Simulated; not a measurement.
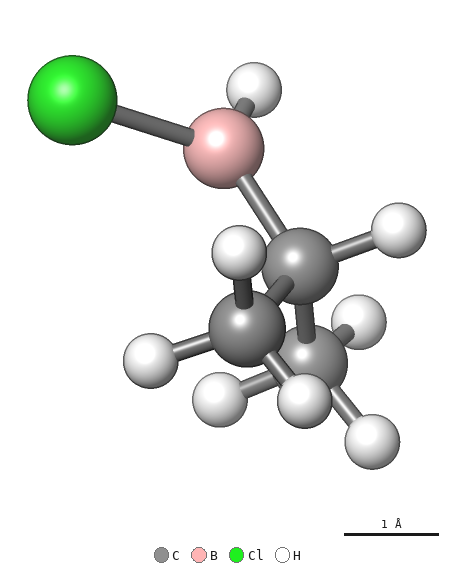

This is the input geometry for a relaxation of C3H8BCl (coarse preliminary run). A ball-and-stick model, seen from a free direction.

The start comes from a force field.

The calculation used an electronic-structure code, RKS PBE-D4/def2-SVP.

Input file:
```yaml
crystal:
  periodic: [false, false, false]
  atoms:
    - {symbol: C, position_ang: [-1.219300, -0.563700, 0.344600]}
    - {symbol: C, position_ang: [0.081800, 0.197200, 0.370100]}
    - {symbol: C, position_ang: [1.184900, -0.763200, -0.008100]}
    - {symbol: B, position_ang: [0.194200, 1.493700, -0.599700]}
    - {symbol: Cl, position_ang: [-1.288200, 1.931600, -1.719900]}
    - {symbol: H, position_ang: [-2.082500, 0.190400, 0.632700]}
    - {symbol: H, position_ang: [-1.453700, -0.908100, -0.681800]}
    - {symbol: H, position_ang: [-1.227300, -1.353700, 1.039200]}
    - {symbol: H, position_ang: [0.259500, 0.579400, 1.449900]}
    - {symbol: H, position_ang: [2.204800, -0.254200, 0.108900]}
    - {symbol: H, position_ang: [1.081800, -1.147100, -1.009600]}
    - {symbol: H, position_ang: [1.242500, -1.620000, 0.721900]}
    - {symbol: H, position_ang: [1.041900, 2.182900, -0.633400]}
basis:
  gaussian: {orbitals: def2-SVP}
hamiltonian: {xc: pbe, dispersion: d4}
relax: {f_tol: 0.03, max_steps: 200}
```

**What does the optimiser find from here?**

Over 12 accepted moves (14 points after the start) the energy falls by 70.7 kJ/mol. The largest force component goes from 4.8 to 0.024 eV/Å. The line search rejected the trial steps at points 8, 11 of the run, counted from 0. Cl5 moves most after the best rigid fit: 0.48 Å. By element the largest moves are Cl 0.48 Å, H 0.27 Å, C 0.10 Å, B 0.07 Å. Among the contacts that change: B4–Cl5 1.909 → 1.764 Å, B4–H13 1.093 → 1.217 Å, C1–H6 1.182 → 1.108 Å, C1–H8 1.052 → 1.110 Å. Among the angles between lasting bonds that change: B4–C2–H9 106.4° → 99.3°, H10–C3–H12 103.1° → 107.9°, H7–C1–H8 112.1° → 107.4°.

Step by step:

```tsv
step	E − E(0), kJ/mol	largest force component, eV/Å	note
0	0.00	4.8080	
1	-56.80	1.1780	
2	-64.07	1.1210	
3	-67.99	0.5929	
4	-70.13	0.1658	
5	-70.33	0.1160	
6	-70.40	0.0549	
7	-70.45	0.0530	
8	-70.40	0.1829	rejected
9	-70.50	0.0659	
10	-70.54	0.1200	
11	-70.31	0.1962	rejected
12	-70.59	0.1374	
13	-70.64	0.0361	
14	-70.65	0.0243
```

The structure at the end:

```xyz
13

C    -1.2838   -0.5670    0.3017
C     0.0505    0.1871    0.2797
C     1.2539   -0.7488    0.0509
B     0.1276    1.4716   -0.6166
Cl   -1.3033    2.2170   -1.3300
H    -2.1352    0.1102    0.5116
H    -1.4842   -1.0457   -0.6797
H    -1.2843   -1.3697    1.0680
H     0.2044    0.6603    1.2888
H     2.2177   -0.2018    0.0830
H     1.1862   -1.2451   -0.9400
H     1.2912   -1.5515    0.8165
H     1.1798    2.0487   -0.8190
```

The end point in the same view:

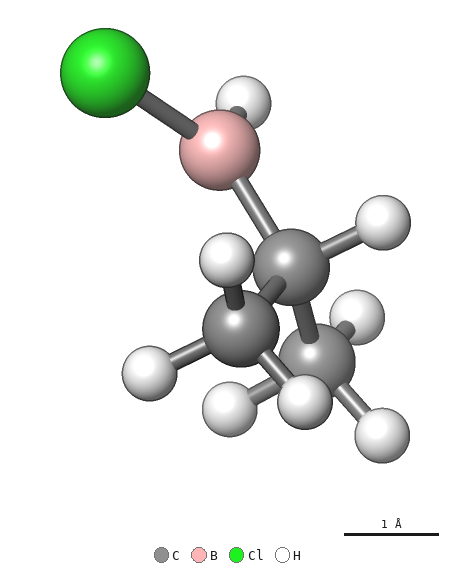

Cost: a run of the calculation behind this (13 atoms in its input) needed 19 s on 4 threads of Arm Neoverse V1. The command was `dft run in.yaml --threads 4 --pin off --events-out ev --progress --plain --max-ram 10444MiB`. The host was shared with other jobs. The program was a development build.
